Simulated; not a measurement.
System: the astatine ion At⁺, configuration [Xe] 4f14 5d10 6s2 6p4 (6p1/2: 2, 6p3/2: 2). The calculation used the in-house radial solver at this level: Dirac Kohn-Sham, LDA (Slater exchange, Perdew-Wang correlation), spin-unpolarised, spherical densities, point nucleus.

```
Z 85
configuration [Hg] 6p4
relativity Dirac
functional lda,pw
spin unpolarised
j_filling energy
nucleus point
c 137.035999084
```

Wanted: the large and small radial components of the 5d5/2 spinor.

The spinor has κ = −3: the large component has l = 2 and 2 radial nodes (r = 0.176 and 0.496 bohr), the small one has l = 3. The small component carries 0.042 % of the norm; ⟨r⟩ = 1.14 bohr and the eigenvalue is −46.4 eV.

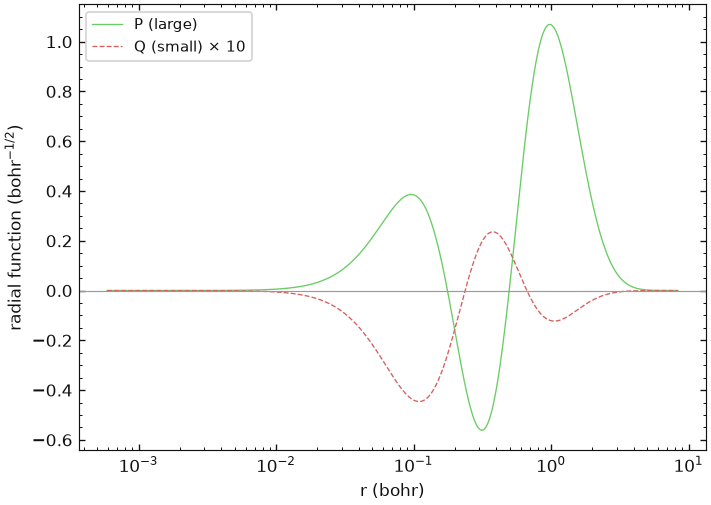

Time and hardware: the run behind this needed 0.16 s of wall time on one thread (processor not recorded).
